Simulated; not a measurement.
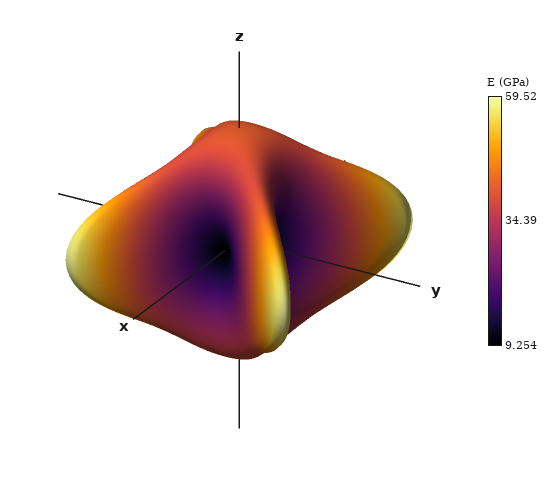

Calculation: elastic stress-strain coefficients at zero temperature from small strains of the given cell, Voigt order xx yy zz yz xz xy, Cartesian axes of the cell vectors; plane waves with PAW datasets, Γ-centred k mesh. Level: LDA, no spin polarisation.

- wave cutoff: 420 eV
- k mesh: 8×8×8
- occupations: fixed
- ions: relaxed
- strain amplitude: 0.002

The given structure:
```
CELL_PARAMETERS angstrom
-2.38733 2.38733 3.30628
2.38733 -2.38733 3.30628
2.38733 2.38733 -3.30628
ATOMIC_POSITIONS crystal
Ag 0.50000 0.50000 0.00000
Cl 0.00000 0.00000 0.00000
O 0.30308 0.30308 0.34785
O 0.69692 0.04477 0.00000
O 0.95523 0.95523 0.65215
O 0.04477 0.69692 0.00000
```

Figure. Young's modulus as a surface whose radius and colour give its value in each direction for AgClO₄, space group I-42m (No. 121).

Over all directions E runs from 9.3 to 59.5 GPa, a ratio of 6.4, a strong anisotropy; the crystal is close to a mechanical instability, so the softest values aren't well resolved. E is 9.3 GPa along x, 9.3 GPa along y and 41.5 GPa along z, and 43.3 GPa along the body diagonal x + y + z. The Hill averages are K = 54.2 GPa and G = 10.8 GPa, Poisson's ratio 0.41; K/G = 5.02.

Run time: the LDA elastic-constant run behind this (6 atoms in its input) took 22 min on 2 threads of Intel Xeon at 2.5 GHz (Skylake/Cascade Lake), with a peak memory of 0.76 GiB. Launch command: `dft run input.yaml --threads 2 --pin off --max-ram 6144MiB --backend cpu --events-out ev --progress --plain --runs-dir out`. The host was shared, so the time is rough. The program was a development build.
